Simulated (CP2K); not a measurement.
# C3H5Cl (2-chloropropene) at B3LYP/6-31G(d) (spherical functions)

What is the vertical singlet–triplet gap of C3H5Cl (2-chloropropene) at B3LYP/6-31G* (spherical functions)? 

The calculation is run with CP2K 2026.2.

1 further run of the same task is left out (set aside as unsound or not needed).

## (1) The molecule

C3H5Cl: 9 atoms, total charge 0, spin state singlet. SMILES: `C=C(C)Cl`. Geometry: relaxed at PBE0-D4/def2-TZVP.

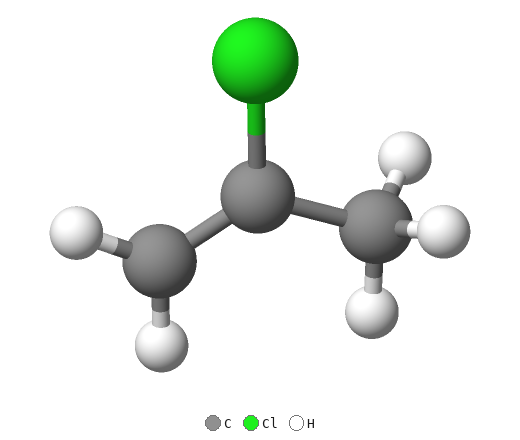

The structure, seen from a chosen angle (carbon grey, chlorine green, hydrogen white).

## (2) The energy at B3LYP/6-31G(d) (spherical functions)

Input file calc.inp:

```
&global
   project calc
   run_type ENERGY
   print_level MEDIUM
&end

&force_eval
   method QUICKSTEP
   &dft
      basis_set_file_name ./6_31gs.basis
      potential_file_name POTENTIAL
      &qs
         method GAPW
         eps_default 1.0E-10
      &end
      # real-space grids
      &mgrid
         cutoff 280
         rel_cutoff 50
         ngrids 4
      &end
      # cluster boundary conditions
      &poisson
         periodic NONE
         poisson_solver MULTIPOLE
      &end
      &scf
         scf_guess ATOMIC
         eps_scf 1.0E-07
         max_scf 100
         added_mos 3
         &diagonalization
            algorithm STANDARD
         &end
         &mixing
            method DIRECT_P_MIXING
            alpha 0.4
         &end
      &end
      &xc
         &xc_functional
            &hyb_gga_xc_b3lyp
            &end
         &end
         &hf
            fraction 0.2
            &screening
               eps_schwarz 1.0E-10
            &end
            &memory
               max_memory 1050
            &end
         &end
      &end
      &print
         &moments
            periodic F
            reference COM
            max_moment 1
         &end
         &mo ON
            energies T
            occupation_numbers T
            ndigits 6
            &each
               qs_scf 0
            &end
            add_last NUMERIC
         &end
         &lowdin ON
         &end
         &hirshfeld OFF
         &end
         &mo_molden ON
            ndigits 8
         &end
      &end
   &end
   &subsys
      # box in angstrom
      &cell
         abc 8.9 10.4 10.3
         periodic NONE
      &end
      &coord
         C      4.033255     6.317065     4.809140
         C      4.074035     4.995195     4.855970
         C      4.587705     4.167775     5.978750
         Cl     3.487365     4.062995     3.509780
         H      3.642965     6.849415     3.952610
         H      4.400015     6.892945     5.650340
         H      3.804805     3.507055     6.359410
         H      5.412635     3.534125     5.643490
         H      4.938315     4.806665     6.790220
      &end
      &kind C
         basis_set 6-31Gs
         potential ALL
         lebedev_grid 194
         radial_grid 100
      &end
      &kind Cl
         basis_set 6-31Gs
         potential ALL
         lebedev_grid 194
         radial_grid 100
      &end
      &kind H
         basis_set 6-31Gs
         potential ALL
         lebedev_grid 194
         radial_grid 100
      &end
   &end
&end
```

The run is started by

```console
$ OMP_NUM_THREADS=1 cp2k.psmp -i calc.inp > calc.out 2>&1
```

The program printed:

```text
CP2K| version string:                                       CP2K version 2026.2
[...]
 GLOBAL| Method name                                                        CP2K
[...]
 GLOBAL| Run type                                                         ENERGY
[...]
 DFT| Spin restricted Kohn-Sham (RKS) calculation                            RKS
 DFT| Multiplicity                                                             1
[...]
 DFT| Charge                                                                   0
[...]
 FUNCTIONAL| HYB_GGA_XC_B3LYP:
[...]
 QS| Method:                                                                GAPW
[...]
 QS| Density cutoff [a.u.]:                                                140.0
[...]
 QS| Relative density cutoff [a.u.]:                                        25.0
[...]
                             - Atoms:                                          9
[...]
                             - Spherical basis functions:                     70
[...]
 Number of electrons:                                                         40
[...]
     1 P_Mix/Diag. 0.40E+00    3.0     0.54342065      -578.1647309113 -5.78E+02
[...]
    15 DIIS/Diag.  0.17E-06    1.1     0.00000009      -577.4999723616 -1.25E-12
  *** SCF run converged in    15 steps ***
[...]
  Overlap energy of the core charge distribution:               0.00001057060367
  Self energy of the core charge distribution:               -293.23303604820990
  Core Hamiltonian energy:                                   -284.93590191122775
  Hartree energy:                                              84.46039776809951
  Exchange-correlation energy:                                 -9.02725331921521
  Hartree-Fock Exchange energy:                                -8.97743433546841
[...]
                     Mulliken Population Analysis
 #  Atom  Element  Kind  Atomic population                           Net charge
       1     C        1          6.336430                             -0.336430
       2     C        1          5.977225                              0.022775
       3     C        1          6.481617                             -0.481617
       4     Cl       2         17.039251                             -0.039251
       5     H        3          0.837390                              0.162610
       6     H        3          0.847019                              0.152981
       7     H        3          0.823851                              0.176149
       8     H        3          0.822843                              0.177157
       9     H        3          0.834372                              0.165628
 # Total charge                             40.000000                  0.000000
[...]
  Dipole moment [Debye]
    X=  0.6511617E+00 Y=  0.5824936E+00 Z=  0.1465232E+01  Total=      1.7059349
 ENERGY| Total FORCE_EVAL ( QS ) energy [hartree]           -577.499972361634605
[...]
```

Wall time 19 s (1 thread of Arm Neoverse V2, shared host); peak memory 0.55 GiB.

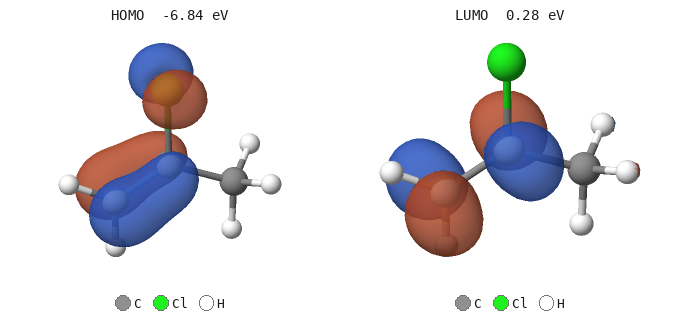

Frontier orbitals of this run, surfaces at ±0.2 Å^-3/2.

## (3) The triplet at the same level

Input file run.inp:

```
&GLOBAL
  PROJECT run
  RUN_TYPE ENERGY
  PRINT_LEVEL MEDIUM
&END GLOBAL

&FORCE_EVAL
  METHOD QUICKSTEP
  &DFT
    BASIS_SET_FILE_NAME ./6_31gs.basis
    POTENTIAL_FILE_NAME POTENTIAL
    MULTIPLICITY 3
    UKS T
    &QS
      METHOD GAPW
      EPS_DEFAULT 1.0E-10
    &END QS
    &MGRID
      CUTOFF 280
      REL_CUTOFF 50
      NGRIDS 4
    &END MGRID
    &POISSON
      PERIODIC NONE
      POISSON_SOLVER MULTIPOLE
    &END POISSON
    &SCF
      SCF_GUESS ATOMIC
      EPS_SCF 1.0E-07
      MAX_SCF 100
      ADDED_MOS 5
      &DIAGONALIZATION
        ALGORITHM STANDARD
      &END DIAGONALIZATION
      &MIXING
        METHOD DIRECT_P_MIXING
        ALPHA 0.4
      &END MIXING
    &END SCF
    &XC
      &XC_FUNCTIONAL
        &HYB_GGA_XC_B3LYP
        &END HYB_GGA_XC_B3LYP
      &END XC_FUNCTIONAL
      &HF
        FRACTION 0.2
        &SCREENING
          EPS_SCHWARZ 1.0E-10
        &END SCREENING
        &MEMORY
          MAX_MEMORY 1050
        &END MEMORY
      &END HF
    &END XC
    &PRINT
      &MOMENTS
        PERIODIC F
        REFERENCE COM
        MAX_MOMENT 1
      &END MOMENTS
      &MO ON
        ENERGIES T
        OCCUPATION_NUMBERS T
        NDIGITS 6
        &EACH
          QS_SCF 0
        &END EACH
        ADD_LAST NUMERIC
      &END MO
      &LOWDIN ON
      &END LOWDIN
      &HIRSHFELD OFF
      &END HIRSHFELD
    &END PRINT
  &END DFT
  &SUBSYS
    &CELL
      ABC 8.9 10.4 10.3
      PERIODIC NONE
    &END CELL
    &COORD
      SCALED T
      C    0.45317472   0.60741010   0.46690680
      C    0.45775674   0.48030721   0.47145340
      C    0.51547247   0.40074760   0.58046117
      Cl   0.39183876   0.39067260   0.34075534
      H    0.40932191   0.65859760   0.38374854
      H    0.49438371   0.66278317   0.54857670
      H    0.42750618   0.33721683   0.61741845
      H    0.60816124   0.33981971   0.54791165
      H    0.55486685   0.46217933   0.65924466
    &END COORD
    &KIND C
      BASIS_SET 6-31Gs
      POTENTIAL ALL
      LEBEDEV_GRID 194
      RADIAL_GRID 100
    &END KIND
    &KIND Cl
      BASIS_SET 6-31Gs
      POTENTIAL ALL
      LEBEDEV_GRID 194
      RADIAL_GRID 100
    &END KIND
    &KIND H
      BASIS_SET 6-31Gs
      POTENTIAL ALL
      LEBEDEV_GRID 194
      RADIAL_GRID 100
    &END KIND
  &END SUBSYS
&END FORCE_EVAL
```

The run is started by

```console
$ OMP_NUM_THREADS=1 cp2k.psmp -i run.inp -o run.out
```

The program printed, cut to the lines that bear on the results:

```text
CP2K| version string:                                       CP2K version 2026.2
[...]
 GLOBAL| Method name                                                        CP2K
[...]
 GLOBAL| Run type                                                         ENERGY
[...]
 DFT| Spin unrestricted (spin-polarized) Kohn-Sham calculation               UKS
 DFT| Multiplicity                                                             3
[...]
 DFT| Charge                                                                   0
[...]
 FUNCTIONAL| HYB_GGA_XC_B3LYP:
[...]
 QS| Method:                                                                GAPW
[...]
 QS| Density cutoff [a.u.]:                                                140.0
[...]
 QS| Relative density cutoff [a.u.]:                                        25.0
[...]
                             - Atoms:                                          9
[...]
                             - Spherical basis functions:                     70
[...]
 Number of electrons:                                                         21
[...]
     1 P_Mix/Diag. 0.40E+00    3.8     0.29030430      -578.2030372715 -5.78E+02
[...]
    18 DIIS/Diag.  0.10E-06    1.9     0.00000009      -577.3407442667 -2.27E-13
  *** SCF run converged in    18 steps ***
[...]
  Overlap energy of the core charge distribution:               0.00001057059640
  Self energy of the core charge distribution:               -293.23303604820990
  Core Hamiltonian energy:                                   -284.64015075789354
  Hartree energy:                                              84.33734488505040
  Exchange-correlation energy:                                 -9.06169592802206
  Hartree-Fock Exchange energy:                                -8.99405801854066
[...]
  Ideal and single determinant S**2 :                    2.000000       2.006799
[...]
                     Mulliken Population Analysis
 #  Atom  Element  Kind  Atomic population (alpha,beta) Net charge  Spin moment
       1     C        1         3.721086     2.619168    -0.340254     1.101918
       2     C        1         3.443728     2.566074    -0.009802     0.877654
[...]
  Dipole moment [Debye]
    X=  0.5247284E+00 Y=  0.4920800E+00 Z=  0.1179666E+01  Total=      1.3816995
 ENERGY| Total FORCE_EVAL ( QS ) energy [hartree]           -577.340744266694628
[...]
```

Wall time 37 s (1 thread of Arm Neoverse V2, shared host); peak memory 0.67 GiB.

## (4) Summary of results

Level: B3LYP/6-31G* (spherical functions).

| quantity | value |
| --- | --- |
| singlet: total energy | -577.49997 Eh |
| singlet: dipole moment | 1.71 D |
| singlet: HOMO energy | -6.84 eV |
| singlet: LUMO energy | 0.28 eV |
| singlet: HOMO–LUMO gap | 7.12 eV |
| triplet: total energy | -577.34074 Eh |
| triplet: dipole moment | 1.38 D |
| triplet: HOMO energy (highest over α and β) | -2.62 eV |
| triplet: ⟨S²⟩ | 2.007 |
| vertical energy of the triplet above the singlet | 4.333 eV |

What this shows: At this shape the triplet lies 4.33 eV (418 kJ/mol) above the singlet.
